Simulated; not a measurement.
# States layer by layer in O/Nb(110)

The density of states of O/Nb(110), projected onto the atoms of each layer (PBE, 6 × 6 k-points in the plane). Symbols along the top name the layers, the dashed line is the Fermi level. The brightest or darkest 1 % of values share one colour.

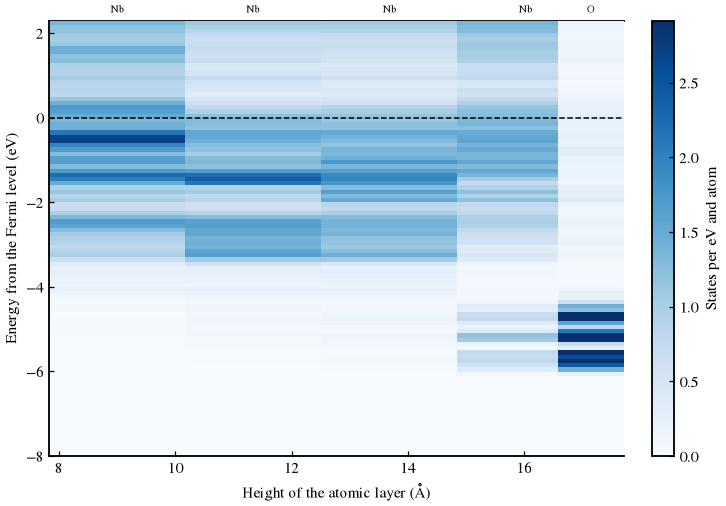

The filled O states in this window gather around −4.9 eV: 65 % of them lie within 0.75 eV of it. Within 1 eV of the Fermi level the Nb layer at 9.0 Å has the most states, 1.51 per eV and atom, and the O layer at 17.1 Å the fewest, 0.20. There is one O atom to 15.4 Å² of surface. O sits on the upper face alone, in hollows; whether it would rather sit elsewhere isn't told here. The lower face is bare. Only some of the empty bands were computed, so the map stops below the last of them and may lack states near its top.

Cost of the run (relaxation of atoms and DOS, PBE, Nb8O, 18 atoms, k-mesh 6×6×1, cutoff 420 eV): 11 min of wall time on 4 threads of Arm Neoverse V1, shared host.
